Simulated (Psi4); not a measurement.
**FNO-QCISD(T)/def2-SVP (density fitting, occ tolerance 3e-05) run of C2HFN− (SMILES N#C[CH-]F)**

We compute a single-point energy of C2HFN−. Input form: a Python script.

Program for the calculation: Psi4 1.11.

## (1) The molecule

The species is C2HFN− (5 atoms), typed as a singlet with charge -1. As SMILES, `N#C[CH-]F`. The coordinates come from a GFN2-xTB relaxation.

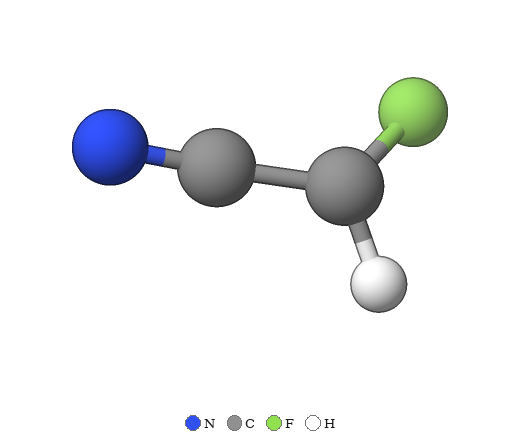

Viewed from a chosen angle; nitrogen blue, carbon grey, fluorine green, hydrogen white.

## (2) The energy at FNO-QCISD(T)/def2-SVP (density fitting, occ tolerance 3e-05)

Contents of c2hfn.xyz:

```xyz
5
C2HFN
N     -0.653610    -1.093230     1.547250
C     -0.266930    -0.468610     0.631480
C      0.333310     0.396590    -0.232200
F     -0.551190     1.159840    -1.083500
H      1.138420     0.005420    -0.863030
```

Contents of run.py:

```python
import psi4

psi4.set_memory(1600000000)
psi4.set_num_threads(1)
psi4.set_output_file('output.dat', False)

with open('c2hfn.xyz') as f:
    atoms = ''.join(f.readlines()[2:])
mol = psi4.geometry('-1 1\n' + atoms + '')

psi4.set_options({
    'reference': 'rhf',
    'scf_type': 'disk_df',
    'occ_tolerance': 3e-05,
    's_orthogonalization': 'canonical',
})

E, wfn = psi4.energy('fno-qcisd(t)/def2-SVP', return_wfn=True)
print(f'total energy {E:.8f} hartree = {E * 27.211386:.5f} eV')
for k, v in sorted(psi4.core.scalar_variables().items()):
    print(f'{k:45s} {v:18.10f}')
```

Command:

```bash
python run.py
```

output.dat:

```text
Psi4 1.11 release

   => Loading Basis Set <=

    Name: DEF2-SVP
    Role: ORBITAL
    Keyword: BASIS

         ---------------------------------------------------------
                                   SCF
                              RHF Reference
                        1 Threads,   1525 MiB Core
         ---------------------------------------------------------

  ==> Geometry <==

    Molecular point group: c1
    Full point group: C1

    Geometry (in Angstrom), charge = -1, multiplicity = 1:

       Center              X                  Y                   Z               Mass
    ------------   -----------------  -----------------  -----------------  -----------------
         N           -0.348824557049    -1.194381875985     1.461004122196    14.003074004430
         C            0.037855442951    -0.569761875985     0.545234122196    12.000000000000
         C            0.638095442951     0.295438124015    -0.318445877804    12.000000000000
         F           -0.246404557049     1.058688124015    -1.169745877804    18.998403162730
         H            1.443205442951    -0.095731875985    -0.949275877804     1.007825032230

  Running in c1 symmetry.

  Rotational constants: A =      1.66300  B =      0.15618  C =      0.14378 [cm^-1]
  Rotational constants: A =  49855.61414  B =   4682.04940  C =   4310.52367 [MHz]
  Nuclear repulsion =   90.997173876442218

  Charge       = -1
  Multiplicity = 1
  Electrons    = 30
  Nalpha       = 15
  Nbeta        = 15

  ==> Algorithm <==

  SCF Algorithm Type is DISK_DF.
  DIIS enabled.
  MOM disabled.
  Fractional occupation disabled.
  Guess Type is SAD.
  Energy threshold   = 1.00e-08
  Density threshold  = 1.00e-08
  Integral threshold = 1.00e-12

  ==> Primary Basis <==

  Basis Set: DEF2-SVP
    Blend: DEF2-SVP
    Number of shells: 27
    Number of basis functions: 61
    Number of Cartesian functions: 65
    Spherical Harmonics?: true
    Max angular momentum: 2

   => Loading Basis Set <=

    Name: (DEF2-SVP AUX)
    Role: JKFIT
    Keyword: DF_BASIS_SCF

  ==> Integral Setup <==

  ==> DiskDFJK: Density-Fitted J/K Matrices <==

    J tasked:                  Yes
    K tasked:                  Yes
    wK tasked:                  No
    Integrals threads:           1
    Memory [MiB]:             1144
    Algorithm:                Core
    Integral Cache:           NONE
    Schwarz Cutoff:          1E-12
    Fitting Condition:       1E-10

   => Auxiliary Basis Set <=

  Basis Set: (DEF2-SVP AUX)
    Blend: DEF2-UNIVERSAL-JKFIT
    Number of shells: 106
    Number of basis functions: 322
    Number of Cartesian functions: 384
    Spherical Harmonics?: true
    Max angular momentum: 4

    Using canonical orthogonalization.
  Minimum eigenvalue in the overlap matrix is 1.3698184705E-03.
  Reciprocal condition number of the overlap matrix is 3.1655627474E-04.

  ==> Pre-Iterations <==

  SCF Guess: Superposition of Atomic Densities via on-the-fly atomic UHF (no occupation information).

   -------------------------
    Irrep   Nso     Nmo
   -------------------------
     A         61      61
   -------------------------
    Total      61      61
   -------------------------

  ==> Iterations <==

                           Total Energy        Delta E     RMS |[F,P]|

   @DF-RHF iter SAD:  -228.77119345498201   -2.28771e+02   0.00000e+00
   @DF-RHF iter   1:  -229.85111713891663   -1.07992e+00   6.93989e-03 DIIS/ADIIS
   @DF-RHF iter   2:  -229.91158055217383   -6.04634e-02   4.75463e-03 DIIS/ADIIS
   @DF-RHF iter   3:  -229.94691629926831   -3.53357e-02   9.95425e-04 DIIS/ADIIS
   @DF-RHF iter   4:  -229.94914354051571   -2.22724e-03   2.90645e-04 DIIS/ADIIS
   @DF-RHF iter   5:  -229.94946902233477   -3.25482e-04   7.70060e-05 DIIS
   @DF-RHF iter   6:  -229.94949913852338   -3.01162e-05   3.35415e-05 DIIS
   @DF-RHF iter   7:  -229.94950454427021   -5.40575e-06   1.26145e-05 DIIS
   @DF-RHF iter   8:  -229.94950568152919   -1.13726e-06   5.16170e-06 DIIS
   @DF-RHF iter   9:  -229.94950598630138   -3.04772e-07   2.37305e-06 DIIS
   @DF-RHF iter  10:  -229.94950604033039   -5.40290e-08   9.79577e-07 DIIS
   @DF-RHF iter  11:  -229.94950605329763   -1.29672e-08   3.32192e-07 DIIS
   @DF-RHF iter  12:  -229.94950605465993   -1.36231e-09   1.49556e-07 DIIS
   @DF-RHF iter  13:  -229.94950605497928   -3.19346e-10   5.61505e-08 DIIS
   @DF-RHF iter  14:  -229.94950605502515   -4.58726e-11   2.09433e-08 DIIS
   @DF-RHF iter  15:  -229.94950605503132   -6.16751e-12   7.08463e-09 DIIS
  Energy and wave function converged.

  ==> Post-Iterations <==

    Orbital Energies [Eh]
    ---------------------

    Doubly Occupied:

       1A    -26.037601     2A    -15.323767     3A    -11.051136
       4A    -11.045892     5A     -1.312639     6A     -0.964601
       7A     -0.737536     8A     -0.497011     9A     -0.449974
      10A     -0.427580    11A     -0.355298    12A     -0.322945
      13A     -0.280534    14A     -0.234416    15A     -0.074445

    Virtual:

      16A      0.383174    17A      0.412901    18A      0.461984
      19A      0.558738    20A      0.632812    21A      0.720111
      22A      0.879521    23A      0.912235    24A      0.949376
      25A      0.986574    26A      1.029030    27A      1.069660
      28A      1.090121    29A      1.106177    30A      1.197665
      31A      1.346829    32A      1.357732    33A      1.455471
      34A      1.612860    35A      1.647915    36A      1.716309
      37A      1.831203    38A      1.918999    39A      1.983279
      40A      2.065869    41A      2.115787    42A      2.160182
      43A      2.190484    44A      2.392826    45A      2.441066
      46A      2.607767    47A      2.665176    48A      2.702830
      49A      2.840780    50A      2.847435    51A      2.889066
      52A      3.326100    53A      3.508138    54A      3.560914
      55A      3.653456    56A      3.739335    57A      3.753808
      58A      3.899779    59A      3.984064    60A      4.122775
      61A      4.359654

    Final Occupation by Irrep:
              A
    DOCC [    15 ]
    NA   [    15 ]
    NB   [    15 ]

  @DF-RHF Final Energy:  -229.94950605503132

   => Energetics <=

    Nuclear Repulsion Energy =             90.9971738764422184
    One-Electron Energy =                -503.6626110868734258
    Two-Electron Energy =                 182.7159311553998862
    Total Energy =                       -229.9495060550313212

Computation Completed

Properties will be evaluated at   0.000000,   0.000000,   0.000000 [a0]

Properties computed using the SCF density matrix

 Multipole Moments:

 ------------------------------------------------------------------------------------
     Multipole            Electronic (a.u.)      Nuclear  (a.u.)        Total (a.u.)
 ------------------------------------------------------------------------------------

 L = 1.  Multiply by 2.5417464519 to convert [e a0] to [Debye]
 Dipole X            :         -1.4358120            1.5864210            0.1506090
 Dipole Y            :          1.2458463           -1.0849946            0.1608517
 Dipole Z            :         -1.1331661            0.2093241           -0.9238420
 Magnitude           :                                                    0.9497581

 ------------------------------------------------------------------------------------

	total time  =          0 seconds =       0.00 minutes
 MINTS: Wrapper to libmints.

   Calculation information:
      Number of threads:                 1
      Number of atoms:                   5
      Number of AO shells:              27
      Number of SO shells:              27
      Number of primitives:             53
      Number of atomic orbitals:        65
      Number of basis functions:        61

      Number of irreps:                  1
      Integral cutoff                 1.00e-12
      Number of functions per irrep: [  61 ]

 OEINTS: Overlap, kinetic, potential, dipole, and quadrupole integrals
         stored in file 35.

      Computing two-electron integrals...done
      Computed 1680122 non-zero two-electron integrals.
        Stored in file 33.

        *******************************************************
        *                                                     *
        *               Frozen Natural Orbitals               *
        *                                                     *
        *******************************************************

        ==> Transform (OV|OV) integrals <==

	Presorting SO-basis two-electron integrals.
	Sorting File: SO Ints (nn|nn) nbuckets = 1
	Constructing frozen core operators
	Starting first half-transformation.
	Sorting half-transformed integrals.
	First half integral transformation complete.
	Starting second half-transformation.
	Two-electron integral transformation complete.

        ==> Build MP2 amplitudes, OPDM, and NOs <==

        OS MP2 correlation energy:            -0.443760901910
        SS MP2 correlation energy:            -0.162297735987
        MP2 correlation energy:               -0.606058637897
      * MP2 total energy:                   -230.555564692928

        Cutoff for significant NO occupancy: 3.000e-05

        No. virtuals per irrep (original):  [  46 ]
        No. virtuals per irrep (truncated): [  46 ]

        Retaining 46 of 46 virtual orbitals.

	total time  =          0 seconds =       0.00 minutes

        ==> Transform all two-electron integrals <==

	Presorting SO-basis two-electron integrals.
	Sorting File: SO Ints (nn|nn) nbuckets = 1
	Constructing frozen core operators
	Starting first half-transformation.
	Sorting half-transformed integrals.
	First half integral transformation complete.
	Starting second half-transformation.
	Two-electron integral transformation complete.

	total time  =          0 seconds =       0.00 minutes

        **********************************************************
        *                                                        *
        *                   CCSD Integral Sort                   *
        *                                                        *
        **********************************************************

        CC integral sort will use                     53.49 mb

        Number of (ab|cd) temporary files:                2
        Number of (ab|ci) temporary files:                3
        Starting temporary file number:                 270

        Initial sort........done.

        Sort (IJ|KL)........done.
        Sort (IJ|KA) 1/2....done.
        Sort (IJ|KA) 2/2....done.
        Sort (IA|JB)........done.
        Sort (IJ|AB)........done.
        Sort (IA|BC) 1/3....done.
        Sort (IA|BC) 2/3....done.
        Sort (IA|BC) 3/3....done.
        Sort (AB|CD) 1/2....done.
        Sort (AB|CD) 2/2....done.

	total time  =          0 seconds =       0.00 minutes

        *****************************************************
        *                                                   *
        *                       QCISD                       *
        *                                                   *
        *****************************************************

  ==> Input parameters <==

        Freeze core orbitals?                  no
        Use frozen natural orbitals?          yes
        r_convergence:                  1.000e-07
        e_convergence:                  1.000e-06
        Number of DIIS vectors:                 8
        Number of frozen core orbitals:         0
        Number of active occupied orbitals:    15
        Number of active virtual orbitals:     46
        Number of frozen virtual orbitals:      0

  ==> Memory <==

        available memory =                           1525.88 mb
        minimum memory requirements for QCISD =        10.95 mb
        (T) algorithm:                                  8.58 mb (low-memory)
        memory requirements for QCISD(T) =              8.58 mb

  ==> Define tiling <==

        v(ab,cd) diagrams will be evaluated in   1 blocks.
        v(ab,ci) diagrams will be evaluated in   1 blocks over ov2.
        v(ab,ci) diagrams will be evaluated in   1 blocks over ov.

  Allocate cpu memory (    22.09 mb).....done.
  Initialize cpu memory..................done.

  ==> MP4(SDQ) <==

        1st-order doubles amplitudes...............done.
        MP2 energy.................................done.
        MP3 energy.................................done.
        2nd-order singles and doubles amplitudes...done.
        MP4(SD)....................................done.
        MP4(Q).....................................done.

  Begin singles and doubles quadratic ci iterations

   Iter  DIIS          Energy       d(Energy)          |d(T)|     time
      0   0 1   -0.6204664194   -0.6204664194    0.0233481905        0
      1   1 1   -0.6206599740   -0.0001935546    0.0110098842        0
      2   2 1   -0.6224704331   -0.0018104591    0.0055012670        0
      3   3 1   -0.6232267542   -0.0007563211    0.0030187665        0
      4   4 1   -0.6231199226    0.0001068317    0.0006090007        0
      5   5 1   -0.6230915453    0.0000283773    0.0003306556        0
      6   6 1   -0.6231007404   -0.0000091951    0.0001158559        0
      7   7 1   -0.6231003361    0.0000004043    0.0000692916        1
      8   8 1   -0.6230997336    0.0000006025    0.0000362253        0
      9   8 2   -0.6231007083   -0.0000009748    0.0000189836        0
     10   8 3   -0.6230996583    0.0000010501    0.0000092810        0
     11   8 4   -0.6231000296   -0.0000003713    0.0000039645        0
     12   8 5   -0.6230999694    0.0000000602    0.0000015894        0
     13   8 6   -0.6230999397    0.0000000297    0.0000007191        0
     14   8 7   -0.6230999414   -0.0000000017    0.0000002896        0
     15   8 8   -0.6230999376    0.0000000038    0.0000001282        1
     16   8 1   -0.6230999363    0.0000000013    0.0000000576        0

  QCISD iterations converged!

        T1 diagnostic:                         0.013306772262
        D1 diagnostic:                         0.050119738739

        OS MP2 FNO correction:                -0.000000000000
        SS MP2 FNO correction:                 0.000000000000
        MP2 FNO correction:                    0.000000000000

        OS MP2 correlation energy:            -0.443760901910
        SS MP2 correlation energy:            -0.162297735987
        MP2 correlation energy:               -0.606058637897
      * MP2 total energy:                   -230.555564692928

        OS MP2.5 correlation energy:          -0.454496897144
        SS MP2.5 correlation energy:          -0.154114058477
        MP2.5 correlation energy:             -0.608610955621
      * MP2.5 total energy:                 -230.558117010653

        OS MP3 correlation energy:            -0.465232892378
        SS MP3 correlation energy:            -0.145930380968
        MP3 correlation energy:               -0.611163273346
      * MP3 total energy:                   -230.560669328377

        OS MP4(SDQ) correlation energy:       -0.477700816046
        SS MP4(SDQ) correlation energy:       -0.138088949864
        MP4(SDQ) correlation energy:          -0.622726298202
      * MP4(SDQ) total energy:              -230.572232353233

        OS QCISD correlation energy:          -0.480350241407
        SS QCISD correlation energy:          -0.142749694886
        QCISD correlation energy:             -0.623099936293
      * QCISD total energy:                 -230.572605991324

  Total time for QCISD iterations:       1.35 s (user)
                                         0.50 s (system)
                                            2 s (total)

  Time per iteration:                    0.08 s (user)
                                         0.03 s (system)
                                         0.12 s (total)

	total time  =          3 seconds =       0.05 minutes

        ==> Resort (ov|vv) integrals for low-memory (T) computation <==

        *******************************************************
        *                                                     *
        *                     QCISD(T)                        *
        *                                                     *
        *******************************************************

        Using low-memory algorithm.

        num_threads:                      1
        available memory:        1525.88 mb
        memory requirements:        8.58 mb

        Number of abc combinations: 17296

        Computing (T) correction...

        % complete  total time
              10.0         0 s
              20.0         0 s
              30.0         0 s
              40.0         0 s
              50.0         0 s
              60.0         1 s
              70.0         1 s
              80.0         1 s
              90.0         1 s

        (T) energy                             -0.019207290458

        QCISD(T) correlation energy            -0.642307226751
      * QCISD(T) total energy                -230.591813281782

	total time  =          1 seconds =       0.02 minutes
```

Wall time 6 s (1 thread of INTEL XEON PLATINUM 8581C at 2.30GHz (Emerald Rapids), shared host); peak memory 0.32 GiB.

## (3) Results

At FNO-QCISD(T)/def2-SVP (density fitting, occ tolerance 3e-05):

| quantity | value |
| --- | --- |
| total energy | -230.59181 Eh |
| HOMO energy (Hartree–Fock orbitals) | -2.03 eV |
| LUMO energy (Hartree–Fock orbitals) | 10.43 eV |
| HOMO–LUMO gap (Hartree–Fock orbitals) | 12.45 eV |
| correlation energy | -642.3 mEh |
| T1 diagnostic | 0.013 |
